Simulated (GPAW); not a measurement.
# Collinear magnetic orders of Co2 Ta6 Co2 110 with GPAW, part 2 of 2

Aim: find out whether Co2 Ta6 Co2 110 carries moments, and which collinear order costs least.

GPAW 26.7.0; PBE; plane waves with GPAW's PAW setups, scalar-relativistic.

So far. Step 2 (Start 1: ferro ++++): After 63 cycles the largest moment stands at 1.95 μB.

## (3) Order 2, typed as antiferro ++--

Another pattern of signs weighs the neighbour shells otherwise.

order2.py

```python
import json
import numpy as np
from ase import Atoms
from ase.parallel import paropen, parprint
from gpaw import GPAW

atoms = Atoms(['Co', 'Co', 'Ta', 'Ta', 'Ta', 'Ta', 'Ta', 'Ta', 'Co', 'Co'],
    cell=[[1.6515, -2.335574, 0.0],
         [1.6515, 2.335574, 0.0],
         [0.0, 0.0, 30.316395]],
    scaled_positions=[[0.0, 0.0, 0.197913],
         [0.5, 0.5, 0.245374],
         [0.0, 0.0, 0.307588],
         [0.5, 0.5, 0.384553],
         [0.0, 0.0, 0.461518],
         [0.5, 0.5, 0.538482],
         [0.0, 0.0, 0.615447],
         [0.5, 0.5, 0.692412],
         [0.0, 0.0, 0.754626],
         [0.5, 0.5, 0.802087]],
    pbc=True,
    magmoms=[1.8, 1.8, 0.0, 0.0, 0.0, 0.0, 0.0, 0.0, -1.8, -1.8])
atoms.calc = GPAW(mode={'name': 'pw', 'ecut': 450},
    xc='PBE',
    kpts={'size': (20, 20, 1), 'gamma': True},
    occupations={'name': 'fermi-dirac', 'width': 0.05},
    convergence={'density': 1e-05, 'energy': 1e-05},
    maxiter=200,
    mixer={'name': 'pulay', 'beta': 0.03, 'nmaxold': 8, 'weight': 100},
    symmetry={'tolerance': 1e-4},
    txt='order2.txt')
e = atoms.get_potential_energy(force_consistent=True)
res = {'free_energy': e, 'energy_sigma0': atoms.get_potential_energy(), 'fermi_energy': atoms.calc.get_fermi_level()}
res['moments'] = atoms.get_magnetic_moments().tolist()
res['total'] = atoms.get_magnetic_moment()
parprint('site moments (muB):', np.round(res['moments'], 3))
parprint(f"total moment: {res['total']:.3f} muB")
parprint(f'free energy: {e:.6f} eV')
atoms.calc.write('order2.gpw')
with paropen('results.json', 'w') as f:
    json.dump(res, f)
```

Command:

```sh
$ OMP_NUM_THREADS=1 mpirun -n 8 gpaw python order2.py > order2.log
```

Numbers of over 12 decimals in the logs are rounded to 6 here.

What it wrote:

```text
site moments (muB): [ 1.945  1.428  0.006 -0.006  0.003 -0.003  0.006 -0.006 -1.428 -1.945]
total moment: 0.000 muB
free energy: -88.067067 eV

--- order2.txt ---
Input parameters:
  mode=PW(ecut=450),
  convergence={'density': 1e-05, 'energy': 1e-05},
  kpts=MonkhorstPack(size=(20, 20, 1), gamma=True),
  maxiter=200,
  mixer=Pulay(name='pulay', nmaxold=8, beta=0.03, weight=100, sigma=0.015, g_ss=None),
  occupations=Occupations(name='fermi-dirac', width=0.05),
  symmetry=Symmetry(tolerance=0.0001),
  xc=XC(name='PBE')

Diagonalizing LCAO Hamiltonian
Converting LCAO to pw mode

           Co

       Co

           Ta

       Ta

           Ta

       Ta

           Ta

       Ta

           Co

       Co

Atoms  # Å, Bohr magnetons
|   | symbol |        x |        y |         z |    initial magnetic moments |
|---|--------|----------|----------|-----------|-----------------------------|
| 0 |     Co | 0.000000 | 0.000000 |  6.000009 | ( 0.0000,  0.0000,  1.8000) |
| 1 |     Co | 1.651500 | 0.000000 |  7.438855 | ( 0.0000,  0.0000,  1.8000) |
| 2 |     Ta | 0.000000 | 0.000000 |  9.324959 | ( 0.0000,  0.0000,  0.0000) |
| 3 |     Ta | 1.651500 | 0.000000 | 11.658261 | ( 0.0000,  0.0000,  0.0000) |
| 4 |     Ta | 0.000000 | 0.000000 | 13.991562 | ( 0.0000,  0.0000,  0.0000) |
| 5 |     Ta | 1.651500 | 0.000000 | 16.324833 | ( 0.0000,  0.0000,  0.0000) |
| 6 |     Ta | 0.000000 | 0.000000 | 18.658134 | ( 0.0000,  0.0000,  0.0000) |
| 7 |     Ta | 1.651500 | 0.000000 | 20.991436 | ( 0.0000,  0.0000,  0.0000) |
| 8 |     Co | 0.000000 | 0.000000 | 22.877540 | ( 0.0000,  0.0000, -1.8000) |
| 9 |     Co | 1.651500 | 0.000000 | 24.316386 | ( 0.0000,  0.0000, -1.8000) |

Unit cell  # Å
| periodic |        x |         y |         z |   lengths |     angles |
|----------|----------|-----------|-----------|-----------|------------|
|      yes | 1.651500 | -2.335574 |  0.000000 |  2.860482 |  90.000000 |
|      yes | 1.651500 |  2.335574 |  0.000000 |  2.860482 |  90.000000 |
|      yes | 0.000000 |  0.000000 | 30.316395 | 30.316395 | 109.471228 |

Number of symmetries: 4

BZ-sampling:
  Number of BZ points: 400
  Number of IBZ points: 111

  Monkhorst-Pack size: [20, 20, 1]
  Monkhorst-Pack shift: [0.025, 0.025, 0.0]

Plane wave coefficients: 5142
Cutoff: 450.000000 eV

Spin-components: 2 (collinear spins)
Bands:           73
Projectors:      60
Spin-degeneracy: 1
Datatype:        complex128

Parallelization:
  kpt:    8
  domain: 1
  band:   1

Density:
  Valence electrons: 114.0
  Components: 2
  Grid points: [ 14  14 150]
  Charge: 0.0  # |e|

Potential:
  Grid points: [ 14  14 150]

[... setups left out ...]
Reference energy: -2696645.488028  # eV

eigensolver:
  PPCG
  Converge bands: occupied
  niter=2

density mixing:
  Pulay-Mixer
  Linear mixing parameters: 0.03
  Old densities: 8
  Fourier metric: weight=100, sigma=0.015

occupation numbers:
  Fermi-Dirac:
    width: 0.0500  # eV

poisson solver:
  ecut: 3600.000000  # eV

xc functional:
  name: PBE with 2 nearest neighbor stencil

convergence criteria:
- Maximum integral of absolute [dens]ity change: 1e-05 electrons / valence electron
- Maximum [total energy] change in last 3 cyles: 1e-05 eV / valence electron
- Maximum integral of absolute [eigenst]ate change: 4e-08 eV^2 / valence electron
maximum number of iterations: 200

SCF iterations
|iter     |      energy | eigst |  dens |  magmom |
|---------|-------------|-------|-------|---------|
|iter:   1|       0s |  -90.281580 | +0.22 |       |  +0.0000|
|iter:   2|      15s |  -89.726644 | -1.35 | -1.07 |  -0.0000|
|iter:   3|      30s |  -89.743022 | -2.15 | -1.12 |  +0.0000|
|iter:   4|      45s |  -89.241421 | -2.09 | -1.16 |  -0.0000|
|iter:   5|      60s |  -88.543783 | -1.81 | -1.16 |  +0.0000|
|iter:   6|      76s |  -88.042236 | -1.34 | -1.27 |  -0.0000|
|iter:   7|      91s |  -88.004385 | -2.34 | -1.42 |  +0.0000|
|iter:   8|     106s |  -88.007705 | -1.54 | -1.42 |  -0.0000|
|iter:   9|     121s |  -87.911723 | -2.02 | -1.61 |  +0.0001|
|iter:  10|     136s |  -87.914116 | -3.05 | -1.74 |  -0.0007|
[... 39 iterations left out ...]
|iter:  50|     693s |  -88.011761c| -8.02c| -4.56 |  +0.0000|
|iter:  51|     700s |  -88.011769c| -7.97c| -4.60 |  +0.0000|
|iter:  52|     707s |  -88.011774c| -8.16c| -4.67 |  +0.0000|
|iter:  53|     714s |  -88.011784c| -7.77c| -4.72 |  -0.0000|
|iter:  54|     721s |  -88.011790c| -7.98c| -4.77 |  +0.0000|
|iter:  55|     728s |  -88.011792c| -8.24c| -4.84 |  +0.0000|
|iter:  56|     735s |  -88.011791c| -8.50c| -4.89 |  +0.0000|
|iter:  57|     742s |  -88.011793c| -8.68c| -4.95 |  +0.0000|
|iter:  58|     749s |  -88.011791c| -8.55c| -4.99 |  +0.0000|
|iter:  59|     756s |  -88.011793c| -8.74c| -5.09c|  +0.0000|

Converged in 59 steps
Energy contributions relative to reference atoms: (reference = -2696645.488028)

Energy contributions:
  Kinetic:          92.251742
  Coulomb:         -88.131507
  Zero:             -0.555848
  External:          0.000000
  Xc:              -91.520905
  Entropy:          -0.110549
  Spinorbit:         0.000000
  ----------------------------
  Free energy:     -88.067067
  Extrapolated:    -88.011793

dipole moment: (-53.381913, 0.000000, -0.000173)  # |e|*Ang

Total magnetic moment: (0.000000, 0.000000, 0.000000)

Local magnetic moments
|        x |        y |         z |
|----------|----------|-----------|
| 0.000000 | 0.000000 |  1.945379 |  # Co   0
| 0.000000 | 0.000000 |  1.427907 |  # Co   1
| 0.000000 | 0.000000 |  0.005803 |  # Ta   2
| 0.000000 | 0.000000 | -0.005829 |  # Ta   3
| 0.000000 | 0.000000 |  0.003475 |  # Ta   4
| 0.000000 | 0.000000 | -0.003475 |  # Ta   5
| 0.000000 | 0.000000 |  0.005830 |  # Ta   6
| 0.000000 | 0.000000 | -0.005803 |  # Ta   7
| 0.000000 | 0.000000 | -1.427907 |  # Co   8
| 0.000000 | 0.000000 | -1.945379 |  # Co   9

Fermi level: 6.037
Eigenvalues  # (at kpt = [-0.000, -0.000, 0.000])
| band index |      eig [eV] | occ [0-1] |      eig [eV] | occ [0-1] |
|------------|---------------|-----------|---------------|-----------|
|          0 |       -61.174 |     1.000 |       -61.174 |     1.000 |
|        ... |               |           |               |           |
|         47 |         4.860 |     1.000 |         4.860 |     1.000 |
|         48 |         5.140 |     1.000 |         5.140 |     1.000 |
|         49 |         5.408 |     1.000 |         5.408 |     1.000 |
|         50 |         5.525 |     1.000 |         5.525 |     1.000 |
|         51 |         5.528 |     1.000 |         5.528 |     1.000 |
|         52 |         5.703 |     0.999 |         5.703 |     0.999 |
|         53 |         5.925 |     0.904 |         5.925 |     0.904 |
|         54 |         5.933 |     0.890 |         5.933 |     0.890 |
|         55 |         6.057 |     0.403 |         6.057 |     0.403 |
|         56 |         6.193 |     0.043 |         6.193 |     0.043 |
|         57 |         6.232 |     0.020 |         6.232 |     0.020 |
|         58 |         6.292 |     0.006 |         6.292 |     0.006 |
|         59 |         6.388 |     0.001 |         6.388 |     0.001 |
|         60 |         6.542 |     0.000 |         6.542 |     0.000 |
|         61 |         6.638 |     0.000 |         6.638 |     0.000 |
|         62 |         6.693 |     0.000 |         6.693 |     0.000 |
|        ... |               |           |               |           |
|         72 |         9.523 |     0.000 |         9.523 |     0.000 |

No gap
No difference between direct/indirect transitions
```

Elapsed: 13 min, on 8 MPI ranks of Arm Neoverse V2, shared host; peak memory 3.3 GiB.

Spin moment in the augmentation sphere by atom:

| atom | spin moment in the augmentation sphere (μB) |
| --- | --- |
| Co1 | 1.95 |
| Co2 | 1.43 |
| Ta3 | 0.01 |
| Ta4 | -0.01 |
| Ta5 | 0.00 |
| Ta6 | 0.00 |
| Ta7 | 0.01 |
| Ta8 | -0.01 |
| Co9 | -1.43 |
| Co10 | -1.95 |

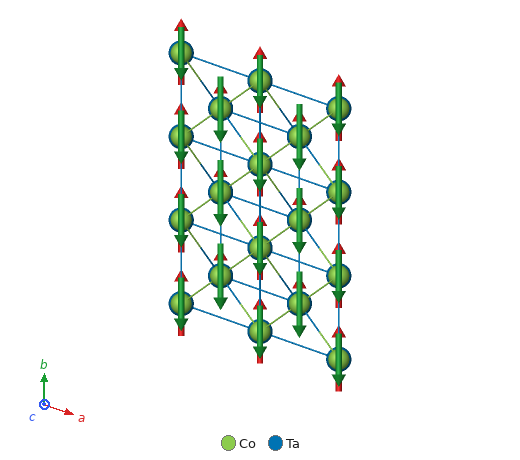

Spin moment in the augmentation sphere as arrows, the longest 1.95 μB. Up and down stand for the sign. Arrows give size and sign along the axis of quantisation, drawn up and down the page. The two directions have two colours. Bonds to atoms that aren't drawn are left out. 2×3×1 cells are drawn. Some periodic images of atoms are drawn too.

Numbers from this step:

* magnetization: 0 μB
* final state: antiferromagnetic

It lies 0.998 meV a seeded atom over the first start, and its largest moment is 1.95 μB against 1.95 μB.

## (4) Ranking

These are free energies at a smearing of 0.05 eV, so its entropy term is in the differences. They are divided by the number of seeded atoms, so that cells of unlike size compare.

Orders:

| start | final state | typed order kept | energy over the lowest (meV a seeded atom) | largest site moment (μB) | net moment (μB a primitive cell) | mesh matched | CPU time (s) |
| --- | --- | --- | --- | --- | --- | --- | --- |
| ferro ++++ | ferromagnetic | yes | 0 | 1.947 | 6.771 | yes | 7617 |
| antiferro ++-- | antiferromagnetic | yes | 0.9975 | 1.945 | 0 | yes | 6257 |

## (5) Results

```
lowest state found  : ferromagnetic (typed ferro ++++)
largest site moment : 1.95 μB
next state          : antiferromagnetic, 0.998 meV a seeded atom higher
```

What this shows: The lowest state found is ferromagnetic, reached from the start ferro ++++, with moments up to 1.95 μB. The two lowest states lie so close that the mesh, the functional or spin–orbit coupling could swap them. Only 2 starts are shown; other collinear patterns, canted and longer-period orders are not.

[Logs and program files are shortened in this print: banners, set-up blocks, solver, clock and traceback lines can be left out without a mark of their own.]

[Logs are printed without paths, hosts, clocks, repeated set-up lines and the standing remarks that a program may print on its own settings, such as how far it seeks lower states.]

[Hosts, paths, dates, database ids (printed as entryN), source tags and the programs' standing remarks are cut or masked in the printed files.]

[Where a cell is said to come from a database of computed structures, the database is the Materials Project.]
